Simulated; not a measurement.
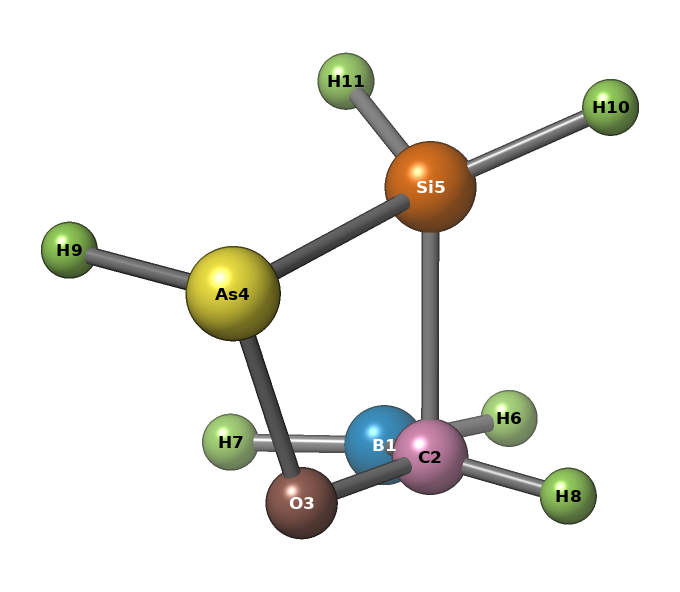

B1 lies behind C2. The molecule seen a little off the C2–B1 bond, C2 in front. Distant atoms are faded towards the background colour. Computed geometry: PBE0-D4/def2-TZVP optimisation. No frequency run is at hand to confirm it as a minimum.

### What is the torsion angle Si5–C2–B1–H6? The sign is positive where the front bond must turn clockwise to cover the back bond.

82°, about perpendicular.

The PBE0-D4/def2-TZVP relaxation behind this (11 atoms in its input) took 29 s (wall time) on 4 threads of Intel Xeon Platinum 8581C. The host was shared, and the program was a development build.
